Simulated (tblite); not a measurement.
# Run report: C$_{5}$H$_{11}$BO$_{2}$Si, geometry relaxation (part 1 of 2)

System: C$_{5}$H$_{11}$BO$_{2}$Si.
Method: GFN2-xTB geometry optimisation, gas phase (tblite 0.8.0).

It belongs to a series of runs on one base structure; here: H on Si replaced by CH2OCH3.

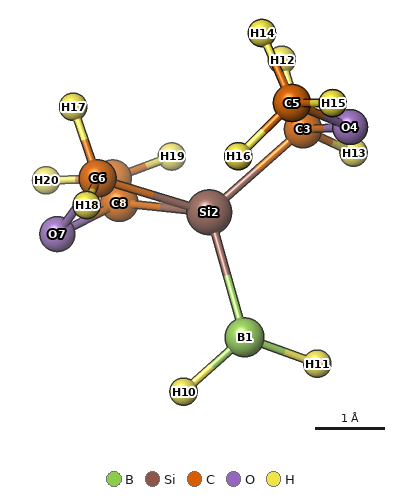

Fig. 1: The starting structure (ball-and-stick view, seen at a tilt; atoms are numbered from 1 in the order of the input). Bond lengths as drawn: B–H 1.20 Å, B–Si 1.94 Å, C–C 1.34 Å, C–H 1.06 to 1.13 Å, C–O 1.36 to 1.42 Å and C–Si 1.83 Å.

## Input file
```
{"job": {"kind": "relax", "xc": "GFN2-xTB", "basis": "xTB"}, "charge": 0, "multiplicity": 1}
B     -1.139300    -2.068900     0.182300
Si    -0.393000    -0.288000    -0.031700
C      0.853500    -0.109200    -1.357200
O      1.894400    -0.969800    -1.177900
C      2.523200    -0.732500     0.049300
C     -0.191600     0.631700     1.541800
O     -1.601800     0.799700     1.540700
C     -1.599100     1.064500     0.185700
C     -2.244900     1.940800    -0.589900
H     -1.919300    -2.210900     1.076900
H     -1.277700    -2.735600    -0.800500
H      1.190900     0.939500    -1.523600
H      0.372000    -0.401700    -2.335300
H      2.938700     0.309400     0.091900
H      3.358000    -1.467700     0.168500
H      1.799300    -0.924500     0.865800
H      0.276200     1.643000     1.524500
H      0.178500    -0.023100     2.372200
H     -2.078100     1.951300    -1.639100
H     -2.945000     2.662600    -0.147300
```

The first line tells a small driver script what to run in tblite; the rest is the geometry in Å.

Hardware: 1 CPU thread, shared host.

Command:
```bash
OMP_NUM_THREADS=1 python <driver script> task.json out
```

## Output
```
step      E/eV     max force
  0    -741.38799    3.194
  1    -741.77620    2.531
  2    -741.91801    1.405
  3    -742.04722    0.860
  4    -742.20775    0.656
  5    -742.25006    0.645
  6    -742.31068    0.569
  7    -742.35357    0.519
  8    -742.40074    0.411
  9    -742.43488    0.381
 10    -742.46219    0.521
 11    -742.48400    0.510
 12    -742.50770    0.370
 13    -742.53165    0.395
 14    -742.55374    0.355
 15    -742.57397    0.387
 16    -742.59543    0.396
 17    -742.62138    0.522
 18    -742.64994    0.534
 19    -742.67351    0.316
 20    -742.68942    0.306
 21    -742.70011    0.244
 22    -742.70750    0.345
 23    -742.71498    0.197
 24    -742.72063    0.131
 25    -742.72467    0.157
 26    -742.72938    0.217
 27    -742.73514    0.190
 28    -742.74085    0.159
 29    -742.74463    0.127
 30    -742.74713    0.111
 31    -742.74976    0.120
 32    -742.75265    0.118
 33    -742.75525    0.111
 34    -742.75716    0.104
 35    -742.75867    0.102
 36    -742.76005    0.105
 37    -742.76172    0.163
 38    -742.76351    0.123
 39    -742.76615    0.094
 40    -742.76711    0.106
 41    -742.76910    0.083
 42    -742.77029    0.085
 43    -742.77160    0.095
 44    -742.77282    0.084
 45    -742.77416    0.089
 46    -742.77525    0.071
 47    -742.77619    0.076
 48    -742.77730    0.096
 49    -742.77890    0.113
 50    -742.78086    0.116
 51    -742.78264    0.084
 52    -742.78390    0.079
 53    -742.78481    0.080
 54    -742.78571    0.074
 55    -742.78661    0.066
 56    -742.78739    0.060
 57    -742.78809    0.054
 58    -742.78883    0.057
 59    -742.78967    0.068
 60    -742.79052    0.083
 61    -742.79128    0.078
 62    -742.79181    0.042
 63    -742.79215    0.039
 64    -742.79241    0.038
 65    -742.79278    0.052
 66    -742.79334    0.060
 67    -742.79427    0.069
 68    -742.79558    0.093
 69    -742.79717    0.114
 70    -742.79881    0.128
 71    -742.80057    0.085
 72    -742.80193    0.141
 73    -742.80398    0.101
 74    -742.80588    0.106
 75    -742.80744    0.082
 76    -742.80863    0.074
 77    -742.80981    0.069
 78    -742.81062    0.070
 79    -742.81104    0.094
 80    -742.81141    0.052
 81    -742.81172    0.049
 82    -742.81208    0.038
 83    -742.81239    0.051
 84    -742.81276    0.049
 85    -742.81305    0.034
 86    -742.81337    0.032
 87    -742.81368    0.032
 88    -742.81399    0.048
 89    -742.81427    0.059
 90    -742.81455    0.047
 91    -742.81489    0.041
 92    -742.81524    0.041
 93    -742.81550    0.032
 94    -742.81566    0.033
 95    -742.81585    0.029
 96    -742.81603    0.027
 97    -742.81620    0.033
 98    -742.81637    0.039
 99    -742.81659    0.048
100    -742.81691    0.056
101    -742.81735    0.052
102    -742.81783    0.048
103    -742.81814    0.051
104    -742.81829    0.031
105    -742.81841    0.023
106    -742.81852    0.024
107    -742.81862    0.023
108    -742.81880    0.024
109    -742.81895    0.030
110    -742.81910    0.029
111    -742.81925    0.034
112    -742.81941    0.036
113    -742.81958    0.031
114    -742.81973    0.027
115    -742.81986    0.029
116    -742.81999    0.030
117    -742.82011    0.027
118    -742.82022    0.023
119    -742.82033    0.018
120    -742.82042    0.018
121    -742.82050    0.018
122    -742.82058    0.018
123    -742.82067    0.018
124    -742.82076    0.021
125    -742.82085    0.028
126    -742.82092    0.027
127    -742.82099    0.021
128    -742.82108    0.019
129    -742.82120    0.026
130    -742.82135    0.027
131    -742.82149    0.023
132    -742.82160    0.020
133    -742.82167    0.018
134    -742.82173    0.014
135    -742.82176    0.010
136    -742.82178    0.010
137    -742.82179    0.011
138    -742.82181    0.010
```

## Trajectory as extended XYZ (Å, eV, eV/Å), 11 of the 139 frames kept, from step=0 to step=138
```
20
Properties=species:S:1:pos:R:3:forces:R:3 step=0 energy=-741.38799
B    -1.1393   -2.0689    0.1823   -1.3040   0.1860  -0.4100
Si   -0.3930   -0.2880   -0.0317    0.0360  -2.1140  -1.1190
C     0.8535   -0.1092   -1.3572   -0.5460   1.2750  -2.7260
O     1.8944   -0.9698   -1.1779    1.6410  -0.9440   0.1400
C     2.5232   -0.7325    0.0493    0.8230  -0.4210   0.2600
C    -0.1916    0.6317    1.5418    1.4330   0.1490   2.7320
O    -1.6018    0.7997    1.5407   -0.3620   1.2850   0.3430
C    -1.5991    1.0645    0.1857   -2.5340   0.7750  -1.7840
C    -2.2449    1.9408   -0.5899   -0.3110  -0.0370   1.8750
H    -1.9193   -2.2109    1.0769    0.5960  -0.3160  -0.3080
H    -1.2777   -2.7356   -0.8005    0.2660   0.0580   0.6820
H     1.1909    0.9395   -1.5236    0.1510  -0.2510   0.0810
H     0.3720   -0.4017   -2.3353    0.4700   0.1820   0.7060
H     2.9387    0.3094    0.0919   -0.3780  -0.7150   0.1380
H     3.3580   -1.4677    0.1685   -0.5510   0.5960  -0.2580
H     1.7993   -0.9245    0.8658    0.5300   0.3020  -0.0690
H     0.2762    1.6430    1.5245    0.0460  -0.7560   0.3760
H     0.1785   -0.0231    2.3722   -0.4240   1.0310  -0.0010
H    -2.0781    1.9513   -1.6391    0.0230   0.0020  -0.2700
H    -2.9450    2.6626   -0.1473    0.3960  -0.2850  -0.3880
20
Properties=species:S:1:pos:R:3:forces:R:3 step=14 energy=-742.55374
B    -1.2844   -2.0846    0.1091   -0.1150   0.0120  -0.0340
Si   -0.4503   -0.3303   -0.0735    0.0620   0.2510   0.0290
C     0.9285   -0.0966   -1.4460   -0.1790   0.0270   0.0390
O     2.0114   -0.9829   -1.2177    0.0380   0.1270  -0.0210
C     2.6315   -0.7622    0.0138    0.1040  -0.0680   0.0360
C    -0.2446    0.6140    1.6577   -0.0360   0.0570  -0.0740
O    -1.5563    1.1869    1.5230    0.0520  -0.0370   0.0480
C    -1.6985    1.1165    0.1573    0.0560   0.0370   0.0130
C    -2.3828    1.9850   -0.5657   -0.1290  -0.0180  -0.1540
H    -1.8696   -2.3658    1.0783    0.0360   0.0030   0.1110
H    -1.3264   -2.8725   -0.7497    0.0780   0.0260  -0.1060
H     1.2992    0.9401   -1.5528   -0.0680  -0.1880   0.1570
H     0.5513   -0.4010   -2.4283   -0.1160   0.0840   0.1570
H     3.0093    0.2653    0.1118   -0.1110  -0.0460  -0.0270
H     3.4703   -1.4495    0.0689    0.0880  -0.0890   0.0120
H     1.9313   -0.9722    0.8343    0.1470   0.0590   0.0900
H     0.4583    1.4570    1.6041    0.1670  -0.2380   0.2040
H    -0.1544    0.1037    2.6263   -0.0020   0.0740  -0.3170
H    -2.3731    1.8705   -1.6344   -0.2160   0.1080  -0.0180
H    -2.9558    2.7895   -0.1194    0.1460  -0.1810  -0.1460
20
Properties=species:S:1:pos:R:3:forces:R:3 step=28 energy=-742.74085
B    -1.3280   -2.0868    0.0934    0.0430   0.0230  -0.0100
Si   -0.5315   -0.3073   -0.0542   -0.0720  -0.0330  -0.0290
C     0.9079   -0.0917   -1.3329    0.0350  -0.0040   0.0100
O     1.9855   -1.0004   -1.1564   -0.0160  -0.1230  -0.1000
C     2.7382   -0.7991    0.0069   -0.0220  -0.0090  -0.0760
C    -0.2535    0.6303    1.6306   -0.0550   0.0140   0.0100
O    -1.3086    1.5656    1.3631   -0.0230  -0.0290  -0.0770
C    -1.6611    1.2528    0.0678    0.0910  -0.0370   0.0480
C    -2.5311    1.9685   -0.6313    0.0820   0.0170   0.0070
H    -1.7903   -2.4592    1.1028    0.0230  -0.0060  -0.0630
H    -1.3393   -2.8243   -0.8133   -0.0430   0.0280   0.0140
H     1.3000    0.9331   -1.3611   -0.0140   0.0580   0.0040
H     0.5216   -0.3287   -2.3279    0.0270   0.0650   0.0330
H     3.0943    0.2321    0.0817   -0.0510   0.1330   0.0280
H     3.6062   -1.4523   -0.0650   -0.0470  -0.0910   0.0060
H     2.1568   -1.0481    0.9018    0.0210   0.0200   0.0860
H     0.6775    1.1792    1.7870    0.0300  -0.0160   0.0340
H    -0.4892    0.0665    2.5361    0.0390   0.0640   0.0530
H    -2.7820    1.7407   -1.6517    0.0100  -0.0760   0.1100
H    -2.9785    2.8398   -0.1806   -0.0570   0.0030  -0.0870
20
Properties=species:S:1:pos:R:3:forces:R:3 step=41 energy=-742.76910
B    -1.3309   -2.0857    0.0588    0.0200  -0.0100   0.0170
Si   -0.5429   -0.3064   -0.0299    0.0180  -0.0090   0.0520
C     0.8982   -0.0665   -1.3014    0.0200  -0.0130   0.0140
O     1.9306   -1.0304   -1.1436    0.0440   0.0420   0.0390
C     2.7211   -0.8110   -0.0076    0.0310   0.0000   0.0080
C    -0.2404    0.6448    1.6558    0.0220   0.0120  -0.0160
O    -1.2129    1.6523    1.3355   -0.0010   0.0090   0.0010
C    -1.6262    1.2756    0.0814   -0.0540   0.0110   0.0210
C    -2.5286    1.9274   -0.6378    0.0050  -0.0060  -0.0150
H    -1.7392   -2.5003    1.0722   -0.0100  -0.0550  -0.0130
H    -1.4009   -2.7792   -0.8787   -0.0280   0.0450   0.0030
H     1.3315    0.9431   -1.2725   -0.0160   0.0000   0.0030
H     0.5212   -0.2329   -2.3121   -0.0300   0.0180   0.0000
H     3.0724    0.2288    0.0321   -0.0220  -0.0370   0.0260
H     3.5845   -1.4698   -0.0909   -0.0330  -0.0410   0.0010
H     2.1777   -1.0373    0.9220    0.0150   0.0310  -0.0760
H     0.7290    1.1181    1.8326   -0.0020   0.0270  -0.0210
H    -0.5362    0.1347    2.5777   -0.0160   0.0110  -0.0490
H    -2.8207    1.5708   -1.6065    0.0200  -0.0400  -0.0430
H    -2.9926    2.8346   -0.2899    0.0170   0.0050   0.0480
20
Properties=species:S:1:pos:R:3:forces:R:3 step=55 energy=-742.78661
B    -1.3323   -2.0975    0.0623    0.0160   0.0310  -0.0040
Si   -0.5192   -0.3282    0.0387   -0.0030   0.0310  -0.0140
C     0.8898   -0.0338   -1.2629   -0.0170   0.0050  -0.0030
O     1.9364   -0.9880   -1.1742    0.0120   0.0250  -0.0270
C     2.7141   -0.8281   -0.0224    0.0060  -0.0190   0.0070
C    -0.2127    0.6943    1.6759   -0.0020   0.0390   0.0520
O    -1.1957    1.6823    1.3249    0.0000  -0.0320  -0.0240
C    -1.6179    1.2474    0.0935   -0.0200  -0.0360  -0.0170
C    -2.5142    1.8618   -0.6635   -0.0230   0.0260  -0.0100
H    -1.6895   -2.6392    1.0350    0.0540   0.0380   0.0000
H    -1.5114   -2.6493   -0.9501   -0.0350  -0.0310  -0.0280
H     1.3089    0.9812   -1.2035   -0.0050  -0.0130   0.0210
H     0.4799   -0.1553   -2.2674   -0.0030  -0.0180   0.0080
H     3.1289    0.1855    0.0384    0.0140   0.0070   0.0020
H     3.5275   -1.5474   -0.0835    0.0190  -0.0330  -0.0210
H     2.1260   -1.0181    0.8843    0.0030  -0.0150   0.0490
H     0.7514    1.1860    1.8312    0.0020  -0.0090  -0.0300
H    -0.5008    0.2171    2.6159   -0.0180   0.0040   0.0160
H    -2.8030    1.4505   -1.6127    0.0140  -0.0050   0.0100
H    -2.9716    2.7893   -0.3629   -0.0120   0.0050   0.0120
```

Timing: the GFN2-xTB geometry optimisation behind this (20 atoms in its input) took 1 s on one thread of Arm Neoverse V2, with a peak memory of 0.18 GiB. The machine was shared with other jobs.
